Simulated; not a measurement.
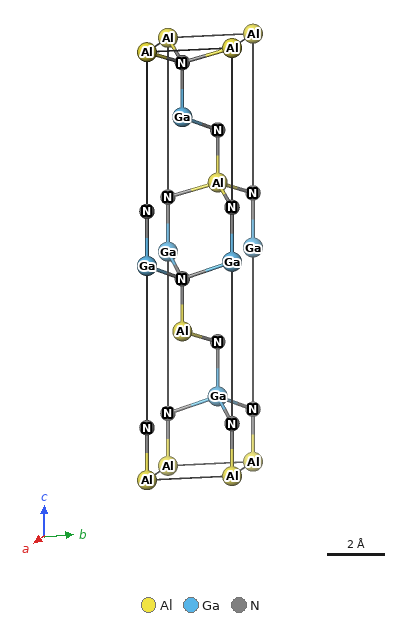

The input geometry (ball-and-stick view of the cell 3 times as large as that of the calculation, set on its symmetry axes, seen slightly off an axis).

# AlGaN2: Wannier-function calculation

AlGaN2 (R3m, 4 atoms in the cell), computed with DFT, PBE, plane waves, PAW, no spin polarisation.

The structure was built on a prototype by a generator; it need not be a known phase. The geometry comes from this level: r2SCAN. It belongs to a series of runs on one base structure; here: loose tolerance.

**The input**
```yaml
crystal:
  lattice:
    - [1.5677238938, 0.9051258121, 5.1201613511]
    - [-1.5677238938, 0.9051258121, 5.1201613511]
    - [0.0, -1.8102516242, 5.1201613511]
  atoms:
    - { symbol: Al, position: [1.0002576468, 0.0002576468, 0.0002576468] }
    - { symbol: Ga, position: [0.4997971946, 0.4997971946, 0.4997971946] }
    - { symbol: "N", position: [0.37234282, 0.37234282, 0.37234282] }
    - { symbol: "N", position: [0.8776023386, 0.8776023386, 0.8776023386] }
kpoints:
  mp_grid: { grid: [8, 8, 8] }
  band_path:
    path:
      - [[0.0, 0.0, 0.0], [-0.5, -0.5, -0.5], [-0.5, -0.1875000280369, -0.8124999719631]]
      - [[-0.1875000280369, 0.1875000280369, -0.5], [1.28710615978e-16, -1.264736986484e-17, -0.5], [0.0, 0.0, 0.0], [2.675185848661e-17, 0.3437500140185, -0.3437500140185]]
      - [[-0.3437500140185, 1.482722054095e-19, -0.6562499859815], [-0.5, -7.0530720716e-17, -0.5], [0.0, 0.0, 0.0]]
    npoints: 10
hamiltonian:
  xc: pbe
scf:
  occupations: { method: fixed }
  n_extra_bands: 8
output:
  forces: false
  stress: false
  eigenvalues: true
  wannier:
    kmesh: [6, 6, 6]
    projections:
      - { species: Ga, l: s, shell: 4 }
      - { species: Al, l: s, shell: 3 }
      - { species: "N", l: p, shell: 2 }
    minimise: true
    write_hr: true
    conv_tol: 0.001
    max_iter: 1000
    disentanglement: { window: [-1.44, 23.27], frozen_window: [1.56, 12.07] }
  write_density: true
  write_potential: true
  elf: true
  volumetric_format: npy
```

**File wannier.win**
```
! dft wannier90 interface
! projections by site (counted from 0) and shell: 1 4S, 0 3S, 2 2P, 3 2P
! states of the run's bands (counted from 1): 1-23
num_bands = 23
num_wann  = 8
num_iter  = 2000
conv_tol = 1e-3
conv_window = 5
dis_win_min = -1.44
dis_win_max = 23.27
dis_froz_min = 1.56
dis_froz_max = 12.07
dis_num_iter = 10000
guiding_centres = true
ws_search_size = 3 2 2
write_hr = true

begin unit_cell_cart
Ang
       1.5677238937996205       0.9051258121002191             5.1201613511
      -1.5677238937996205       0.9051258121002191             5.1201613511
                      0.0      -1.8102516242004383             5.1201613511
end unit_cell_cart

begin atoms_frac
Al              1.0002576468             0.0002576468             0.0002576468
Ga              0.4997971946             0.4997971946             0.4997971946
N                 0.37234282               0.37234282               0.37234282
N               0.8776023386             0.8776023386             0.8776023386
end atoms_frac

mp_grid = 6 6 6
```

Machine: 4 threads of Intel Xeon (Granite Rapids), 16 GiB of memory available, shared host.

Launch command:
```bash
dft run input.yaml --threads 4 --pin off --max-ram 3686MiB --backend cpu --events-out ev --progress --plain --runs-dir out
```

**Output**
```
basis.fft_grid_basis auto: the FFT boxes are laid along the combinations [[1, -1, 0], [0, 1, 0], [0, -1, 1]] of the cell's own vectors, 3.135, 5.431 and 3.135 Å long. The dense box has 24×40×24 points. Along the cell's own vectors, as sized, it would have 40×40×40, 2.78 times as many. Of the 6 symmetry operations that the crystal satisfies within crystal.symmetry.tolerance (time reversal apart; of a slab, those that keep its plane) the dense box along the cell's own vectors carries 6, and the one as laid loses 4 of those. basis.fft_grid_basis: typed keeps the cell's own vectors: state it where this run's energies or levels are differenced outside the engine with another run's, or held beside a run that keeps those vectors. Those combinations have planes normal to reciprocal vector 3, as the cell's own vectors have. Each planar average written beside output.write_density, output.write_potential has a row for each plane of the box: 24. The volumetric files lie along those combinations, not along the cell's own vectors: a cube or XSF file states them, and fields.json those of NumPy files.
scf.n_extra_bands = 8 over 13 filled bands (N_el = 26.0): the run solves 21 bands
Engine: dft, x86_64-unknown-linux-gnu
Pseudopotentials: kind: paw
Pseudopotential: Al, paw, valence charge 3, recommended cutoff 420 eV (normal), Al.paw
Pseudopotential: Ga, paw, valence charge 13, recommended cutoff 420 eV (normal), Ga.paw
Pseudopotential: N, paw, valence charge 5, recommended cutoff 420 eV (normal), N.paw
Functional definition: PBE
  parameter kappa = 0.804
  parameter beta = 0.06672455060314922
  exchange = pbe_x(kappa = kappa, mu = beta*pi^2/3)
  correlation = pbe_c(beta = beta)
Crystal: 4 atoms, lattice volume = 43.593 Å³
Basis set: ecut = 420 eV, 845 PW (Γ), FFT grids on a1−a2, a2, −a2+a3
Bands: 21, of which v1, the nominal top of the filled ones, is band 13 counted from 1 (12 counted from 0)
Symmetry: 6 space group operations
Space group: R3m (ITA 160), of the structure as read, at distance tolerance 3.5e-5 Å
k-points: 65 of 512 (time reversal used)
Non-local potential: Al, projectors of the file, l = 0: 2, l = 1: 2, l = 2: 1
Non-local potential: Ga, projectors of the file, l = 0: 2, l = 1: 2, l = 2: 3, l = 3: 1
Non-local potential: N, projectors of the file, l = 0: 2, l = 1: 2, l = 2: 1
PAW form: soft (Blöchl's): semilocal exchange-correlation on the pseudo side does not see the compensation charge
PAW one-centre angular grid: Al, 110 points (default); XC on 64 Gauss nodes
PAW one-centre angular grid: Ga, 590 points (default); XC on 64 Gauss nodes
PAW one-centre angular grid: N, 110 points (default); XC on 64 Gauss nodes
Initial density: superposition of atomic densities (neutral atoms: chi_scale 0, normalization atom), corrected by the library's trained network
Initial wavefunctions: pseudopotential atomic-orbital guess
Functional: x = pbe(κ = 0.804, μ = 0.2195149727645171), c = pbe(β = 0.06672455060314922)
SCF iter   1: F=—  HF=-5092.075032 eV  |F-HF|=—  |Δ(HF+E_count)|=         —  Δρ=1.81e-3  dr2=3.58e-3  ethr=1.77e-3  ⟨swp⟩=4.4  Hψ=5379  notcnv=0  defer=285
preconditioner: auto → none  [insulator: Δε(μ)=2.741 eV  Ē_g=17.916 eV  n_scr=16 (ndim 8)  ℏωp=28.7 eV  f_vac=0.000  ε∞_Penn≈3.6]
SCF iter   2: F=—  HF=-5092.074679 eV  |F-HF|=—  |Δ(HF+E_count)|=   3.53e-4  Δρ=2.14e-3  dr2=1.91e-3  ethr=1.38e-5  ⟨swp⟩=2.5  Hψ=2618  notcnv=0  defer=390
SCF iter   3: F=—  HF=-5092.074280 eV  |F-HF|=—  |Δ(HF+E_count)|=   3.99e-4  Δρ=4.54e-4  dr2=7.21e-5  ethr=7.36e-6  ⟨swp⟩=2.2  Hψ=1687  notcnv=0  defer=390
SCF iter   4: F=—  HF=-5092.074315 eV  |F-HF|=—  |Δ(HF+E_count)|=   3.49e-5  Δρ=1.63e-4  dr2=4.98e-6  ethr=2.77e-7  ⟨swp⟩=2.8  Hψ=1959  notcnv=0  defer=272
SCF iter   5: F=—  HF=-5092.074321 eV  |F-HF|=—  |Δ(HF+E_count)|=   6.40e-6  Δρ=6.05e-5  dr2=8.70e-7  ethr=1.91e-8  ⟨swp⟩=2.0  Hψ=1931  notcnv=0  defer=360
SCF iter   6: F=-5092.074322 eV  HF=-5092.074322 eV  |F-HF|=1.44e-8  |Δ(HF+E_count)|=   8.68e-7  Δρ=1.35e-5  dr2=4.34e-8  ethr=3.85e-10  ⟨swp⟩=6.0  Hψ=6918  notcnv=0
SCF 1 converged in 6 iterations: F = -5092.074322 eV  dr2 = 4.34e-8
  greatest PAW one-centre occupation: 0.995 electrons in one spin orbital (limit 2), on the Ga atom at site 1 (counted from 0), in its partial waves of l = 2
```

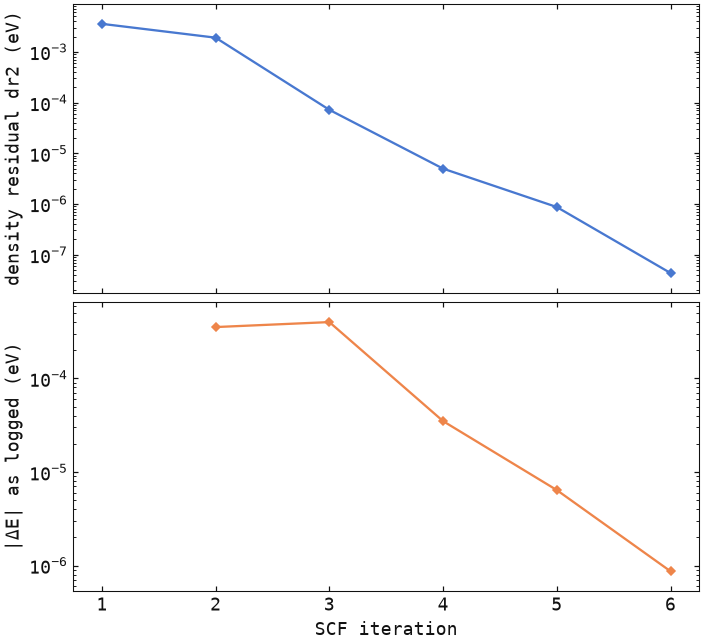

Convergence of the self-consistent field: density residual dr2 and size of the energy change against the SCF iteration. The residual falls at every step.

```
NSCF: frozen V_eff on 73 k-points
NSCF: frozen V_eff on 34 k-points
the Wannier pass solved 34 of the 216 points of its mesh, and has the states at the others by symmetry: states obtained by the crystal's operations at points that were solved too leave a residual of 1.88e-13 eV (read by the count's bands and the next), within 5.56e-6 eV
NSCF: frozen V_eff on 34 k-points
the Wannier pass solved 34 of the 216 points of its mesh, and has the states at the others by symmetry: states obtained by the crystal's operations at points that were solved too leave a residual of 2.12e-13 eV (read by the count's bands and the next), within 5.56e-6 eV
SCF converged after 6 iterations
Free energy (F): -5092.074322 eV
Harris-Foulkes:  -5092.074322 eV  (|F-HF|=1.44e-8)
Internal energy: -5092.074322 eV  (E = F + TS)
E sigma→0 (E₀):  -5092.074322 eV
Fermi energy:    8.560561 eV
--- Per-component energies (eV) ---
  E_band       = 2.670556
  E_kinetic    = 406.773076
  E_local      = -2555.923333  (includes V_loc(G=0)·N_el)
  E_nonlocal   = 529.787249
  E_hartree    = 1162.298906
  E_xc         = -230.761833
  E_vxc        = -242.275853  (∫ρ·V_xc dr)
  E_paw        = -2715.329683  (= ΣΔE_a)
  E_vpaw       = -460.287349  (= ΣTr[D̂ρ^β])
  E_aug_tail   = 0.000113  (compensation charges beyond the density's cutoff)
  E_ewald      = -1688.918817
  E_smearing   = -0.000000  (= −TS)
  E_closure    = 0.000000  (closes the sum)
  Σ components = -5092.074322   (vs F -5092.074322, Δ=0.00e0)
--- Band table (eV; the first three rows and the last of 65) ---
  k-point 0: bands = ["-7.0928", "-5.8362", "-4.6416", "-4.6416", "-4.3669", "-4.3669", "-3.6479", "1.9420", "7.5465", "7.5465", "8.3933", "8.5606", "8.5606", "11.2730", "14.5407", "17.6488", "19.0921", "19.0921", "19.8944", "19.8944", "19.9299"]
  k-point 1: bands = ["-6.9169", "-5.7851", "-4.6131", "-4.6126", "-4.3885", "-4.3676", "-3.5608", "2.2014", "6.7258", "7.3726", "7.4034", "8.2592", "8.3042", "12.2831", "15.3020", "16.5699", "18.9549", "19.5308", "19.6042", "20.2388", "20.2923"]
  k-point 2: bands = ["-6.4889", "-5.6544", "-4.5495", "-4.5194", "-4.3821", "-4.3604", "-3.3425", "2.9021", "5.1234", "5.5319", "7.0923", "7.7327", "7.7536", "13.6632", "14.9757", "16.7849", "18.1282", "19.5028", "20.1359", "20.3364", "21.0365"]
  k-point 64: bands = ["-6.6150", "-6.1577", "-4.6418", "-4.6418", "-4.3662", "-4.3662", "-4.2939", "4.3013", "5.4041", "7.6559", "7.6559", "8.3911", "8.3911", "13.3021", "14.0278", "17.8869", "18.6585", "19.9279", "19.9279", "20.0228", "20.0228"]
Wannier search: line search 1 of at most 1000: gauge-dependent spread (as the search counts it) 16.1415763 Å², largest recent change 2.8e0 Å² and fall left 1.4e0 Å² against conv_tol 1.0e-3 Å², 0 stops escaped
WARN: [file] 128 periodic images of 120 elements of H(R) lie 4.88e-4 to 1.95e-3 Å beyond their element's nearest image, near the 9.77e-4 Å window within which an element is shared among its images; whether they share it moves the interpolated H(k) by 2.5e-3 eV (Frobenius norm, root mean square over the Brillouin zone); at the model's own mesh points H(k) does not change
```

**File rho_z.tsv**
```
# z_ang	rho[e/angstrom^3]
# format = dft-planar-average/11
# lattice	1.567723894	0.905125812	5.120161351
# lattice	-1.567723894	0.905125812	5.120161351
# lattice	0.000000000	-1.810251624	5.120161351
# sites	4
# site	13	1.567723894	0.905125812	5.124118931
# site	31	0.000000000	0.000000000	7.677126838
# site	7	0.000000000	0.000000000	5.719365949
# site	7	0.000000000	0.000000000	13.480396727
0.000000	3.621384e-1
0.226281	3.325190e-1
0.452563	3.140917e-1
0.678844	3.144792e-1
0.905125	3.361714e-1
1.131407	3.779168e-1
1.357688	4.346681e-1
1.583969	5.058983e-1
1.810251	6.101772e-1
2.036532	7.835819e-1
2.262813	1.035356e0
2.489094	1.281368e0
2.715376	1.366771e0
2.941657	1.216099e0
3.167938	9.253306e-1
3.394220	6.578216e-1
3.620501	4.980826e-1
3.846782	4.352561e-1
4.073064	4.250651e-1
4.299345	4.309203e-1
4.525626	4.341528e-1
4.751908	4.292266e-1
4.978189	4.151633e-1
5.204470	3.920809e-1
```

**File v_z.tsv**
```
# z_ang	v_es[eV]	v_tot[eV]
# format = dft-planar-average/11
# xc	pbe
# density_cutoff_ev	1680
# datasets	Al=:simpson_from_first_knot:soft	Ga=:simpson_from_first_knot:soft	N=:simpson_from_first_knot:soft
# lattice	1.567723894	0.905125812	5.120161351
# lattice	-1.567723894	0.905125812	5.120161351
# lattice	0.000000000	-1.810251624	5.120161351
# sites	4
# site	13	1.567723894	0.905125812	5.124118931
# site	31	0.000000000	0.000000000	7.677126838
# site	7	0.000000000	0.000000000	5.719365949
# site	7	0.000000000	0.000000000	13.480396727
0.000000	5.013736e0	-5.759652e0
0.226281	5.816050e0	-4.917668e0
0.452563	6.416692e0	-4.249183e0
0.678844	6.515841e0	-4.076173e0
0.905125	5.941081e0	-4.598653e0
1.131407	4.927567e0	-5.616206e0
1.357688	3.897070e0	-6.747683e0
1.583969	3.098466e0	-7.742787e0
1.810251	2.629121e0	-8.434244e0
2.036532	2.505665e0	-8.741291e0
2.262813	2.729409e0	-8.644667e0
2.489094	3.282273e0	-8.150201e0
2.715376	4.064632e0	-7.352468e0
2.941657	4.907225e0	-6.432968e0
3.167938	5.615959e0	-5.597563e0
3.394220	5.894379e0	-5.169043e0
3.620501	5.553317e0	-5.359825e0
3.846782	4.793102e0	-5.959206e0
4.073064	3.987132e0	-6.617576e0
4.299345	3.395673e0	-7.147166e0
4.525626	3.142296e0	-7.435418e0
4.751908	3.214405e0	-7.436492e0
4.978189	3.578729e0	-7.142818e0
5.204470	4.213137e0	-6.555941e0
```

**File wannier.spreads.toml**
```
omega_i_ang2 = 10.872996139704753
omega_d_ang2 = 0.004259364292059472
omega_od_ang2 = 0.2520515209043571
omega_total_ang2 = 11.12930702490117
least_projectability = 0.00060498538639908
b_vectors_match_mmn = true
n_iter = 15
converged = true
rejected_fitted_steps = 0
dis_converged = true
dis_n_iter = 5659
dis_n_moved = 0
dis_level_miss = 0.0021837751400201897

[[wannier]]
r = [0.0001928290368197841, 0.050952403846254164, 5.696889823294869]
spread = 1.1179670984585215

[[wannier]]
r = [-0.00017766009472352118, -0.05299935960034215, 5.696942870328952]
spread = 1.1180172610083545

[[wannier]]
r = [-0.000006417103364167752, 0.017575691650405765, 13.538683472265275]
spread = 1.2054479251926296

[[wannier]]
r = [-0.000008750280268963466, 0.0011970260512543496, 5.853036550842762]
spread = 1.324829161068827

[[wannier]]
r = [-0.00010937594567826676, -0.11638628887170992, 13.408218807783513]
spread = 1.353534568933867

[[wannier]]
r = [0.00012117396414054687, 0.09641105861634026, 13.404218710640324]
spread = 1.3607968709750367

[[wannier]]
r = [1.567723834584954, -0.9050969383096068, 4.542260840223463]
spread = 1.7373772056469754

[[wannier]]
r = [-0.00000024031750144708406, -1.810144383644673, 7.063038379129492]
spread = 1.911336933618756

[[curvature_check]]
after_line_search = 15
omega_tilde_before_ang2 = 0.2563108851964166
krylov_steps = 25
lowest_ritz_value_ang2 = -0.009942393951648905
residual_ang2 = 7.274841499840698e-15
settled = true
first_negative_step = 8
curvature_along_ang2 = -0.009942393951648901
angle_rad = 0.3177977807689025
omega_tilde_lowest_ang2 = 0.25576014023098953
outcome = "no-descent"
```

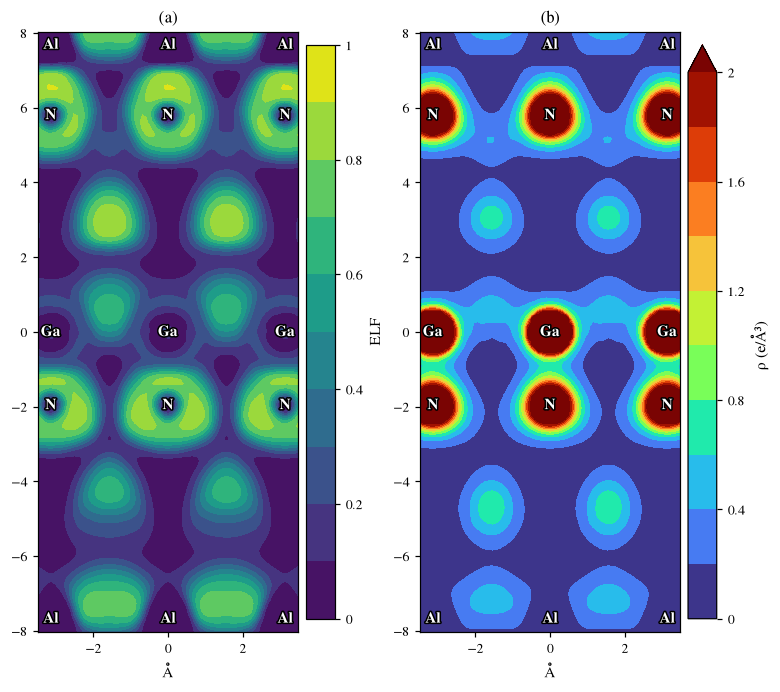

(a) ELF; (b) valence charge density (pseudo) on the (010) plane of the conventional cell. Atoms in the plane: Al, Ga and N. Ga–N (1.96 Å): ρ at the midpoint is about 0.72 e/Å³; the ELF is about 0.45 at the midpoint. Away from the nuclei the density in this plane falls to 0.04 e/Å³ at its lowest. The fields are those of the smooth PAW valence density.

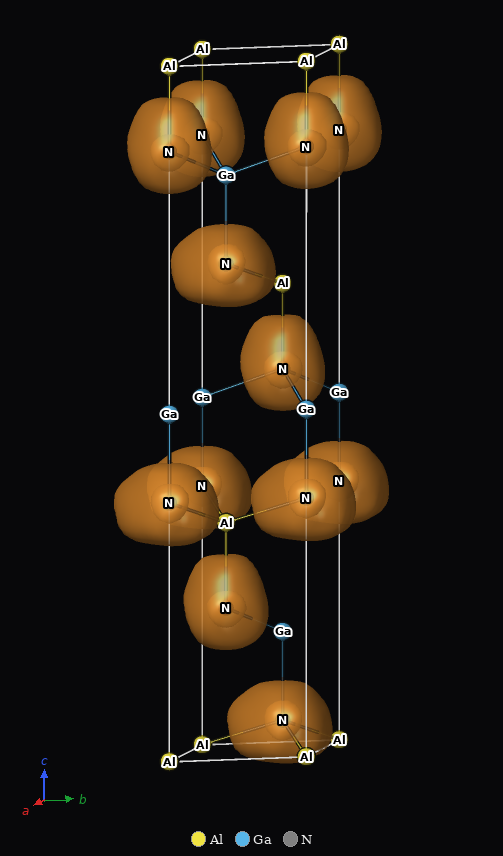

Isosurface of the electron localisation function at 0.65 (orange), seen slightly off an axis. Only the valence region is drawn (cores and ρ < 0.01 e/Å³ removed). Sticks mark near contacts. The outline is the cell set on symmetry axes. Ga–N (1.93 Å): the ELF is about 0.45 at the midpoint.

**Results in brief**

```csv
quantity,value
outcome,converged
space group (tolerance 0.01 Å),R3m (160)
electrons treated,26
free energy,−5092.0743 eV
total spread of the Wannier functions,11.129 Å²
Fermi energy,8.561 eV
gap on the k-point mesh,2.71 eV
wall time,5.3 s (CPU time 19 s)
peak memory,0.48 GiB
```

Settings chosen away from the usual ones: loose tolerance.
